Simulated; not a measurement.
**Molecular dynamics of SiNH6ClF2 (part 4 of 5)**

Continued. System: SiNH6ClF2. Method: RKS BLYP-D4/cc-pVDZ. It belongs to a series of runs on one base structure; here: dynamics from the highest image of the converged band.

Geometry of the input (Å):
```
Si -0.7110  -0.6099  -0.3897
Cl 1.5209  -1.5608  0.4603
H  -0.4377  -1.6577  -1.4389
H  -1.8037  -1.1422  0.4800
N  -0.9083  0.7617  -1.4253
H  0.7247  0.7986  1.5438
F  -0.3646  0.6255  1.0472
H  1.8617  -0.3498  1.3346
F  1.7787  0.7183  1.8955
H  -0.6889  0.6924  -2.4205
H  -0.9718  1.7239  -1.0870
```

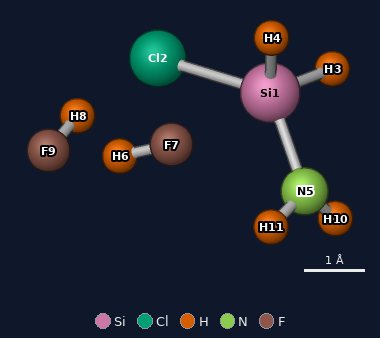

**Figure 1.** The geometry at step 101 of the log (ball-and-stick view, seen at a tilt; atoms are numbered from 1 in the order of the input).

### Trajectory as extended XYZ, continued
```
11
Properties=species:S:1:pos:R:3:forces:R:3 step=66 time_fs=33.0 energy=-27422.40096 temperature=359.8
Si   -0.6604   -0.6658   -0.4547    0.6610  -1.4618   0.2498
Cl    1.4967   -1.5871    0.4264   -0.6876   0.4842  -0.4088
H    -0.6097   -1.8008   -1.4357    0.0424   0.1427  -0.2297
H    -1.5914   -1.0388    0.6162   -0.4422  -0.1387   0.0522
N    -0.9317    0.7235   -1.4317    0.1838  -0.2688  -0.2166
H     0.4834    0.8532    1.6423   -0.2422  -0.0659  -0.4194
F    -0.4216    0.7577    1.1605    0.3514   0.6143   0.5389
H     1.9098   -0.1225    1.4145    0.0370  -0.4633  -0.2051
F     1.8192    0.7341    1.9205    0.1256   0.5605   0.4405
H    -0.4828    0.7691   -2.3500   -0.0591  -0.0756  -0.1098
H    -0.9470    1.6309   -0.9913    0.0299   0.6724   0.3081
11
Properties=species:S:1:pos:R:3:forces:R:3 step=69 time_fs=34.5 energy=-27422.40210 temperature=361.5
Si   -0.6558   -0.6743   -0.4570    0.5894  -1.5917  -0.0422
Cl    1.4919   -1.5854    0.4240   -0.6779   0.4800  -0.4240
H    -0.6359   -1.7920   -1.4811    0.0929   0.2229   0.0246
H    -1.5903   -1.0479    0.6161   -0.3579  -0.1095   0.0138
N    -0.9299    0.7168   -1.4301    0.7889   0.5936  -1.3653
H     0.4860    0.8690    1.6329   -0.1301  -0.0787  -0.3149
F    -0.4258    0.7678    1.1686    0.3165   0.5565   0.4395
H     1.9047   -0.1419    1.3840   -0.0517   0.2579   0.2672
F     1.8244    0.7364    1.9248    0.1081  -0.1730  -0.0848
H    -0.4815    0.8123   -2.3942   -0.6837  -0.3719   1.3889
H    -0.9251    1.6274   -0.9674    0.0055   0.2138   0.0971
11
Properties=species:S:1:pos:R:3:forces:R:3 step=72 time_fs=36.0 energy=-27422.37600 temperature=339.7
Si   -0.6507   -0.6840   -0.4593    0.4169  -1.6342  -0.2652
Cl    1.4868   -1.5834    0.4213   -0.6799   0.4632  -0.4468
H    -0.6601   -1.7785   -1.5260    0.1460   0.2474   0.2438
H    -1.5968   -1.0593    0.6162   -0.2031  -0.0540  -0.0912
N    -0.9270    0.7110   -1.4304    0.8990   1.4697  -1.2414
H     0.4859    0.8830    1.6168    0.0526  -0.0662  -0.1453
F    -0.4297    0.7786    1.1771    0.1805   0.4831   0.2899
H     1.8986   -0.1562    1.3590   -0.0778   0.7134   0.6030
F     1.8297    0.7384    1.9289    0.0677  -0.6332  -0.4673
H    -0.4940    0.8477   -2.4104   -0.7569  -0.5924   1.7409
H    -0.9032    1.6283   -0.9415   -0.0452  -0.3970  -0.2203
11
Properties=species:S:1:pos:R:3:forces:R:3 step=75 time_fs=37.5 energy=-27422.41130 temperature=369.5
Si   -0.6453   -0.6949   -0.4619    0.2032  -1.5452  -0.4478
Cl    1.4813   -1.5811    0.4184   -0.7064   0.4415  -0.4800
H    -0.6811   -1.7599   -1.5658    0.1944   0.1943   0.3867
H    -1.6077   -1.0719    0.6143   -0.0297   0.0096  -0.2073
N    -0.9227    0.7074   -1.4324    0.5766   1.6982  -0.0608
H     0.4868    0.8957    1.5976    0.1557  -0.0380   0.0080
F    -0.4334    0.7899    1.1860    0.0701   0.4157   0.1599
H     1.8908   -0.1556    1.3467   -0.0399   0.8672   0.7545
F     1.8350    0.7398    1.9326    0.0312  -0.7888  -0.6507
H    -0.5220    0.8706   -2.3910   -0.3417  -0.6119   0.9021
H    -0.8822    1.6213   -0.9200   -0.1134  -0.6426  -0.3647
11
Properties=species:S:1:pos:R:3:forces:R:3 step=78 time_fs=39.0 energy=-27422.44114 temperature=394.8
Si   -0.6398   -0.7071   -0.4648    0.0222  -1.3404  -0.6103
Cl    1.4753   -1.5785    0.4152   -0.7579   0.4218  -0.5199
H    -0.6980   -1.7371   -1.5974    0.2310   0.0646   0.4334
H    -1.6193   -1.0843    0.6080    0.1109   0.0624  -0.2794
N    -0.9176    0.7064   -1.4345   -0.0906   1.0879   1.8928
H     0.4908    0.9076    1.5785    0.0825  -0.0065   0.0925
F    -0.4370    0.8017    1.1951    0.0795   0.3710   0.0938
H     1.8823   -0.1369    1.3503    0.0464   0.7122   0.6979
F     1.8404    0.7403    1.9355    0.0135  -0.6389  -0.6088
H    -0.5567    0.8808   -2.3539    0.4217  -0.3737  -0.9614
H    -0.8637    1.6012   -0.9060   -0.1591  -0.3603  -0.2306
11
Properties=species:S:1:pos:R:3:forces:R:3 step=81 time_fs=40.5 energy=-27422.43613 temperature=391.3
Si   -0.6342   -0.7203   -0.4682   -0.0653  -1.0778  -0.7413
Cl    1.4688   -1.5757    0.4116   -0.8236   0.3990  -0.5619
H    -0.7099   -1.7131   -1.6198    0.2509  -0.1231   0.3819
H    -1.6286   -1.0954    0.5959    0.1855   0.0905  -0.2737
N    -0.9126    0.7070   -1.4338   -0.5039   0.1101   3.0011
H     0.4962    0.9193    1.5612   -0.1380   0.0232   0.1137
F    -0.4405    0.8139    1.2042    0.1932   0.3519   0.0868
H     1.8749   -0.1034    1.3685    0.1599   0.1542   0.3569
F     1.8458    0.7400    1.9378    0.0151  -0.0859  -0.2637
H    -0.5829    0.8829   -2.3367    0.8715  -0.1535  -2.2047
H    -0.8485    1.5741   -0.8966   -0.1453   0.3114   0.1049
11
Properties=species:S:1:pos:R:3:forces:R:3 step=84 time_fs=42.0 energy=-27422.48016 temperature=428.2
Si   -0.6287   -0.7343   -0.4721   -0.0469  -0.7936  -0.8282
Cl    1.4619   -1.5726    0.4077   -0.8796   0.3670  -0.5960
H    -0.7164   -1.6917   -1.6341    0.2541  -0.3344   0.2513
H    -1.6340   -1.1046    0.5779    0.1840   0.0872  -0.1834
N    -0.9082    0.7078   -1.4287   -0.1147  -0.3701   1.6818
H     0.4988    0.9315    1.5464   -0.3332   0.0507   0.1248
F    -0.4438    0.8266    1.2135    0.2768   0.3427   0.0911
H     1.8708   -0.0673    1.3938    0.2597  -0.8101  -0.2771
F     1.8513    0.7398    1.9397    0.0301   0.8808   0.3868
H    -0.5919    0.8810   -2.3625    0.4517  -0.3046  -0.9843
H    -0.8363    1.5535   -0.8851   -0.0819   0.8844   0.3333
11
Properties=species:S:1:pos:R:3:forces:R:3 step=87 time_fs=43.5 energy=-27422.48301 temperature=431.2
Si   -0.6232   -0.7489   -0.4767    0.0289  -0.4721  -0.8938
Cl    1.4544   -1.5693    0.4034   -0.8967   0.3278  -0.6082
H    -0.7175   -1.6776   -1.6431    0.2478  -0.5209   0.0880
H    -1.6356   -1.1119    0.5562    0.1195   0.0557  -0.0297
N    -0.9041    0.7082   -1.4210    0.4487  -0.1675  -0.0097
H     0.4946    0.9448    1.5343   -0.2921   0.0710   0.1831
F    -0.4468    0.8396    1.2229    0.1755   0.3180   0.0514
H     1.8723   -0.0484    1.4134    0.2896  -1.5145  -0.7504
F     1.8567    0.7405    1.9422    0.0494   1.6016   0.8712
H    -0.5913    0.8726   -2.4085   -0.1315  -0.4891   0.9735
H    -0.8259    1.5509   -0.8671   -0.0392   0.7899   0.1247
11
Properties=species:S:1:pos:R:3:forces:R:3 step=90 time_fs=45.0 energy=-27422.50011 temperature=446.2
Si   -0.6176   -0.7639   -0.4820    0.0875  -0.1124  -0.9694
Cl    1.4463   -1.5658    0.3988   -0.8581   0.2825  -0.5927
H    -0.7133   -1.6745   -1.6501    0.2411  -0.6284  -0.0406
H    -1.6347   -1.1181    0.5338    0.0268   0.0069   0.1435
N    -0.8992    0.7083   -1.4132    0.7109   0.2962  -0.4256
H     0.4845    0.9597    1.5262    0.0299   0.0779   0.2962
F    -0.4496    0.8530    1.2323   -0.1292   0.2660  -0.0446
H     1.8798   -0.0599    1.4183    0.2250  -1.0354  -0.4536
F     1.8622    0.7429    1.9455    0.0680   1.1562   0.5666
H    -0.5929    0.8540   -2.4352   -0.3540  -0.4529   1.8990
H    -0.8165    1.5643   -0.8470   -0.0479   0.1435  -0.3788
11
Properties=species:S:1:pos:R:3:forces:R:3 step=93 time_fs=46.5 energy=-27422.57121 temperature=506.9
Si   -0.6121   -0.7790   -0.4880    0.0738   0.2301  -1.0558
Cl    1.4378   -1.5622    0.3938   -0.7706   0.2349  -0.5537
H    -0.7038   -1.6847   -1.6578    0.2363  -0.6172  -0.0763
H    -1.6331   -1.1242    0.5144   -0.0470  -0.0430   0.2804
N    -0.8933    0.7088   -1.4059    0.6488   0.4463   0.2375
H     0.4752    0.9761    1.5246    0.3734   0.0600   0.3904
F    -0.4525    0.8667    1.2417   -0.4103   0.2101  -0.1336
H     1.8921   -0.0927    1.4139    0.0951   0.0861   0.2199
F     1.8678    0.7466    1.9494    0.0913   0.0750  -0.1328
H    -0.6016    0.8259   -2.4231   -0.2247  -0.2492   1.5606
H    -0.8081    1.5810   -0.8348   -0.0661  -0.4331  -0.7365
11
Properties=species:S:1:pos:R:3:forces:R:3 step=96 time_fs=48.0 energy=-27422.63238 temperature=559.1
Si   -0.6064   -0.7939   -0.4948   -0.0215   0.4754  -1.1108
Cl    1.4287   -1.5583    0.3885   -0.6616   0.1932  -0.5023
H    -0.6893   -1.7081   -1.6670    0.2266  -0.4830  -0.0076
H    -1.6324   -1.1311    0.5010   -0.0610  -0.0768   0.3329
N    -0.8865    0.7100   -1.3982    0.2735   0.0169   1.6822
H     0.4733    0.9938    1.5311    0.3754  -0.0019   0.3667
F    -0.4559    0.8806    1.2510   -0.3547   0.1941  -0.1240
H     1.9064   -0.1243    1.4138   -0.0415   0.8844   0.6430
F     1.8735    0.7504    1.9533    0.1196  -0.6890  -0.5860
H    -0.6147    0.7925   -2.3794    0.1981   0.0237   0.0084
H    -0.8011    1.5891   -0.8378   -0.0531  -0.5370  -0.7026
11
Properties=species:S:1:pos:R:3:forces:R:3 step=99 time_fs=49.5 energy=-27422.64221 temperature=568.3
Si   -0.6008   -0.8085   -0.5025   -0.1594   0.5678  -1.0751
Cl    1.4193   -1.5544    0.3828   -0.5611   0.1629  -0.4507
H    -0.6699   -1.7417   -1.6763    0.1992  -0.2625   0.1227
H    -1.6330   -1.1397    0.4945   -0.0034  -0.0848   0.2869
N    -0.8792    0.7111   -1.3879   -0.1851  -0.8625   2.9328
H     0.4788    1.0113    1.5453   -0.0069  -0.0988   0.2152
F    -0.4596    0.8947    1.2601    0.0487   0.2303  -0.0007
H     1.9199   -0.1377    1.4270   -0.1365   1.1353   0.7118
F     1.8794    0.7535    1.9564    0.1507  -0.9161  -0.6711
H    -0.6234    0.7595   -2.3361    0.6443   0.2011  -1.8004
H    -0.7951    1.5865   -0.8553    0.0095  -0.0728  -0.2715
11
Properties=species:S:1:pos:R:3:forces:R:3 step=101 time_fs=50.5 energy=-27422.67236 temperature=594.3
Si   -0.5971   -0.8179   -0.5081   -0.2439   0.5424  -0.9866
Cl    1.4128   -1.5517    0.3789   -0.5084   0.1472  -0.4213
H    -0.6546   -1.7675   -1.6812    0.1661  -0.0972   0.2100
H    -1.6335   -1.1464    0.4938    0.0633  -0.0767   0.2138
N    -0.8745    0.7112   -1.3786   -0.2410  -1.5073   2.5761
H     0.4830    1.0220    1.5576   -0.3309  -0.1584   0.0849
F    -0.4622    0.9043    1.2661    0.3597   0.2678   0.1100
H     1.9273   -0.1334    1.4443   -0.1616   1.0025   0.5857
F     1.8834    0.7550    1.9581    0.1705  -0.7728  -0.5404
H    -0.6222    0.7397   -2.3260    0.6518   0.2187  -1.9541
H    -0.7911    1.5833   -0.8708    0.0743   0.4338   0.1219
11
Properties=species:S:1:pos:R:3:forces:R:3 step=104 time_fs=52.0 energy=-27422.75572 temperature=664.9
Si   -0.5918   -0.8318   -0.5171   -0.3241   0.4149  -0.7722
Cl    1.4028   -1.5476    0.3728   -0.4504   0.1245  -0.3872
H    -0.6287   -1.8076   -1.6846    0.0947   0.1313   0.2974
H    -1.6328   -1.1577    0.4961    0.1732  -0.0506   0.0763
N    -0.8676    0.7093   -1.3617    0.1164  -2.0799   0.4383
H     0.4826    1.0351    1.5771   -0.6666  -0.2027  -0.0733
F    -0.4655    0.9190    1.2753    0.6426   0.3108   0.2489
H     1.9357   -0.1103    1.4797   -0.1308   0.2893   0.1345
F     1.8895    0.7565    1.9602    0.1829  -0.0497  -0.0587
H    -0.6097    0.7139   -2.3423    0.2074   0.2215  -0.3894
H    -0.7836    1.5874   -0.8910    0.1546   0.8907   0.4854
11
Properties=species:S:1:pos:R:3:forces:R:3 step=107 time_fs=53.5 energy=-27422.75530 temperature=664.9
Si   -0.5867   -0.8453   -0.5267   -0.3446   0.2598  -0.4935
Cl    1.3926   -1.5435    0.3665   -0.3936   0.1014  -0.3537
H    -0.6008   -1.8449   -1.6817    0.0088   0.2933   0.3017
H    -1.6285   -1.1702    0.5001    0.2568  -0.0191  -0.0511
N    -0.8606    0.7043   -1.3441    0.5261  -1.6432  -1.2216
H     0.4685    1.0439    1.5954   -0.5919  -0.1755  -0.1010
F    -0.4682    0.9339    1.2848    0.5097   0.3056   0.2750
H     1.9414   -0.0819    1.5177   -0.0456  -0.9217  -0.5334
F     1.8959    0.7581    1.9623    0.1578   1.1645   0.6477
H    -0.5927    0.6929   -2.3671   -0.2268   0.2645   1.2102
H    -0.7729    1.6090   -0.9017    0.1433   0.3704   0.3195
11
Properties=species:S:1:pos:R:3:forces:R:3 step=110 time_fs=55.0 energy=-27422.72248 temperature=637.5
Si   -0.5818   -0.8586   -0.5367   -0.3399   0.1738  -0.1782
Cl    1.3821   -1.5392    0.3599   -0.2985   0.0746  -0.3019
H    -0.5728   -1.8760   -1.6725   -0.0732   0.3619   0.2128
H    -1.6187   -1.1831    0.5031    0.2870   0.0027  -0.1327
N    -0.8527    0.6968   -1.3282    0.7083  -0.6422  -1.5823
H     0.4425    1.0490    1.6117    0.0046  -0.0923   0.0587
F    -0.4704    0.9493    1.2946   -0.1069   0.2386   0.1260
H     1.9460   -0.0724    1.5447   -0.0116  -1.5291  -0.8417
F     1.9024    0.7609    1.9650    0.1389   1.7715   0.9740
H    -0.5800    0.6776   -2.3677   -0.3714   0.2873   1.6831
H    -0.7593    1.6377   -0.9058    0.0628  -0.6467  -0.0179
11
Properties=species:S:1:pos:R:3:forces:R:3 step=113 time_fs=56.5 energy=-27422.75892 temperature=668.1
Si   -0.5772   -0.8718   -0.5468   -0.3434   0.2199   0.1456
Cl    1.3714   -1.5349    0.3532   -0.1448   0.0385  -0.2239
H    -0.5463   -1.8996   -1.6588   -0.1369   0.3337   0.0416
H    -1.6029   -1.1959    0.5034    0.2520   0.0038  -0.1507
N    -0.8438    0.6883   -1.3147    0.6055   0.0136  -1.0062
H     0.4170    1.0521    1.6295    0.7801  -0.0139   0.3032
F    -0.4726    0.9649    1.3045   -0.8557   0.1546  -0.1113
H     1.9501   -0.0932    1.5550   -0.0920  -0.6160  -0.4078
F     1.9091    0.7657    1.9688    0.1712   0.8576   0.5288
H    -0.5750    0.6683   -2.3339   -0.2271   0.2606   0.9859
H    -0.7442    1.6532   -0.9099   -0.0090  -1.2524  -0.1053
11
Properties=species:S:1:pos:R:3:forces:R:3 step=116 time_fs=58.0 energy=-27422.77159 temperature=678.6
Si   -0.5729   -0.8848   -0.5568   -0.3487   0.3796   0.4385
Cl    1.3606   -1.5306    0.3464    0.0546   0.0009  -0.1231
H    -0.5227   -1.9160   -1.6443   -0.1801   0.2295  -0.1810
H    -1.5817   -1.2088    0.5005    0.1520  -0.0168  -0.1040
N    -0.8340    0.6798   -1.3026    0.2148  -0.0751   0.2302
H     0.4072    1.0548    1.6534    0.9121  -0.0162   0.3227
F    -0.4758    0.9806    1.3143   -0.9398   0.1354  -0.1406
H     1.9523   -0.1267    1.5566   -0.1951   0.6596   0.1454
F     1.9160    0.7713    1.9732    0.1915  -0.4275  -0.0565
H    -0.5743    0.6646   -2.2806    0.1629   0.1906  -0.6898
H    -0.7293    1.6430   -0.9157   -0.0241  -1.0600   0.1581
11
Properties=species:S:1:pos:R:3:forces:R:3 step=119 time_fs=59.5 energy=-27422.72286 temperature=637.7
Si   -0.5689   -0.8975   -0.5664   -0.3234   0.5478   0.6483
Cl    1.3499   -1.5263    0.3394    0.2630  -0.0298  -0.0156
H    -0.5029   -1.9276   -1.6337   -0.2111   0.0969  -0.4002
H    -1.5574   -1.2220    0.4954    0.0024  -0.0510  -0.0084
N    -0.8239    0.6710   -1.2902   -0.1827  -0.8739   0.9176
H     0.4156    1.0571    1.6837    0.2163  -0.0735   0.0085
F    -0.4800    0.9966    1.3240   -0.2021   0.1722   0.1480
H     1.9503   -0.1471    1.5607   -0.2373   1.2819   0.3762
F     1.9231    0.7766    1.9776    0.1587  -1.0732  -0.3207
H    -0.5703    0.6651   -2.2417    0.4752   0.1260  -2.0356
H    -0.7148    1.6112   -0.9176    0.0411  -0.1234   0.6821
11
Properties=species:S:1:pos:R:3:forces:R:3 step=122 time_fs=61.0 energy=-27422.72727 temperature=641.2
Si   -0.5651   -0.9098   -0.5756   -0.2532   0.5803   0.7327
Cl    1.3393   -1.5221    0.3325    0.4440  -0.0559   0.0766
H    -0.4877   -1.9370   -1.6316   -0.2419   0.0011  -0.5460
H    -1.5330   -1.2363    0.4902   -0.1600  -0.0843   0.0993
N    -0.8140    0.6608   -1.2767   -0.1205  -1.6497  -0.3597
H     0.4285    1.0578    1.7141   -0.5745  -0.0919  -0.3588
F    -0.4845    1.0127    1.3339    0.6057   0.1916   0.4907
H     1.9433   -0.1411    1.5725   -0.2024   1.1499   0.2919
F     1.9303    0.7806    1.9816    0.0935  -0.9757  -0.2519
H    -0.5570    0.6683   -2.2429    0.2687   0.1098  -1.2907
H    -0.6993    1.5769   -0.9049    0.1407   0.8249   1.1159
11
Properties=species:S:1:pos:R:3:forces:R:3 step=125 time_fs=62.5 energy=-27422.76712 temperature=675.0
Si   -0.5615   -0.9217   -0.5842   -0.1735   0.3850   0.6966
Cl    1.3290   -1.5178    0.3256    0.5852  -0.0836   0.1427
H    -0.4778   -1.9462   -1.6411   -0.2774  -0.0066  -0.5628
H    -1.5120   -1.2523    0.4870   -0.2837  -0.0996   0.1663
N    -0.8042    0.6483   -1.2637    0.2500  -1.1997  -2.0524
H     0.4298    1.0567    1.7372   -0.9148  -0.0435  -0.5257
F    -0.4882    1.0291    1.3443    0.9336   0.1740   0.6519
H     1.9321   -0.1115    1.5901   -0.1208   0.3014  -0.0708
F     1.9377    0.7837    1.9853    0.0354  -0.1675   0.1155
H    -0.5382    0.6739   -2.2703   -0.1640   0.1041   0.4652
H    -0.6809    1.5584   -0.8692    0.1301   0.6360   0.9734
11
Properties=species:S:1:pos:R:3:forces:R:3 step=128 time_fs=64.0 energy=-27422.76423 temperature=672.8
Si   -0.5580   -0.9333   -0.5923   -0.1617   0.0053   0.5884
Cl    1.3191   -1.5136    0.3187    0.7068  -0.1171   0.1934
H    -0.4738   -1.9555   -1.6624   -0.3090   0.0770  -0.4446
H    -1.4970   -1.2705    0.4873   -0.3262  -0.0861   0.1485
N    -0.7941    0.6340   -1.2538    0.5359   0.2131  -2.5102
H     0.4125    1.0547    1.7494   -0.6082   0.0347  -0.3885
F    -0.4910    1.0456    1.3554    0.6076   0.1404   0.5326
H     1.9182   -0.0762    1.6059   -0.0666  -0.9363  -0.5903
F     1.9452    0.7865    1.9892    0.0228   1.0309   0.6419
H    -0.5226    0.6817   -2.2890   -0.3886   0.0900   1.4944
H    -0.6600    1.5520   -0.8134   -0.0128  -0.4519   0.3343
11
Properties=species:S:1:pos:R:3:forces:R:3 step=131 time_fs=65.5 energy=-27422.77026 temperature=678.4
Si   -0.5546   -0.9448   -0.5999   -0.2865  -0.4065   0.4516
Cl    1.3096   -1.5095    0.3120    0.8416  -0.1609   0.2471
H    -0.4764   -1.9630   -1.6932   -0.3196   0.2042  -0.2370
H    -1.4888   -1.2905    0.4907   -0.2798  -0.0466   0.0413
N    -0.7832    0.6200   -1.2477    0.5549   1.2785  -1.8558
H     0.3831    1.0534    1.7537    0.3352   0.0857   0.0418
F    -0.4931    1.0623    1.3671   -0.3306   0.1216   0.1295
H     1.9028   -0.0596    1.6096   -0.0525  -1.3317  -0.7555
F     1.9526    0.7905    1.9938    0.0184   1.3960   0.7991
H    -0.5149    0.6915   -2.2773   -0.3305   0.1048   1.4046
H    -0.6394    1.5365   -0.7502   -0.1507  -1.2450  -0.2665
11
Properties=species:S:1:pos:R:3:forces:R:3 step=134 time_fs=67.0 energy=-27422.82336 temperature=723.2
Si   -0.5515   -0.9567   -0.6072   -0.5480  -0.7128   0.2946
Cl    1.3006   -1.5055    0.3055    1.0053  -0.2162   0.3133
H    -0.4858   -1.9661   -1.7291   -0.2982   0.3102  -0.0078
H    -1.4866   -1.3115    0.4948   -0.1765   0.0059  -0.1150
N    -0.7714    0.6079   -1.2443    0.2463   1.3746  -0.4054
H     0.3610    1.0538    1.7589    1.2273   0.0892   0.4438
F    -0.4956    1.0792    1.3789   -1.1854   0.1284  -0.2585
H     1.8864   -0.0693    1.5981    0.0205  -0.3451  -0.3121
F     1.9601    0.7959    1.9993   -0.0926   0.3855   0.3295
H    -0.5139    0.7038   -2.2371   -0.0034   0.2143   0.2088
H    -0.6218    1.4955   -0.6922   -0.1953  -1.2339  -0.4913
```

Timing: the BLYP-D4/cc-pVDZ dynamics run behind this (11 atoms in its input) took 4.6 min on 2 threads of Intel Xeon Platinum 8488C (Sapphire Rapids), with a peak memory of 0.17 GiB. Launch command: `dft run input.yaml --threads 2 --pin off --max-ram 3072MiB --backend cpu --events-out ev --progress --plain --runs-dir out`. The host was shared with other jobs. The program was a development build.
